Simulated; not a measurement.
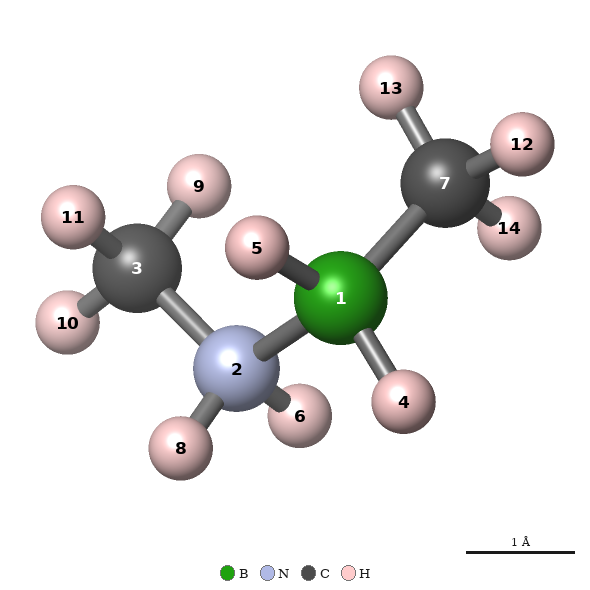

The computed structure is the end point of a PBE0-D4/def2-TZVP optimisation. No frequency run is at hand to confirm it as a minimum.

Which atoms are bonded, and how long are the bonds?

| bond | length (Å) |
| --- | --- |
| B1–N2 | 1.641 |
| B1–H4 | 1.220 |
| B1–H5 | 1.220 |
| B1–C7 | 1.608 |
| N2–C3 | 1.469 |
| N2–H6 | 1.017 |
| N2–H8 | 1.015 |
| C3–H9 | 1.088 |
| C3–H10 | 1.092 |
| C3–H11 | 1.089 |
| C7–H12 | 1.094 |
| C7–H13 | 1.097 |
| C7–H14 | 1.099 |

The PBE0-D4/def2-TZVP run behind this (14 atoms in its input) took 40 s of wall time on 4 threads of Arm Neoverse V1. The host was shared, and the program was a development build.
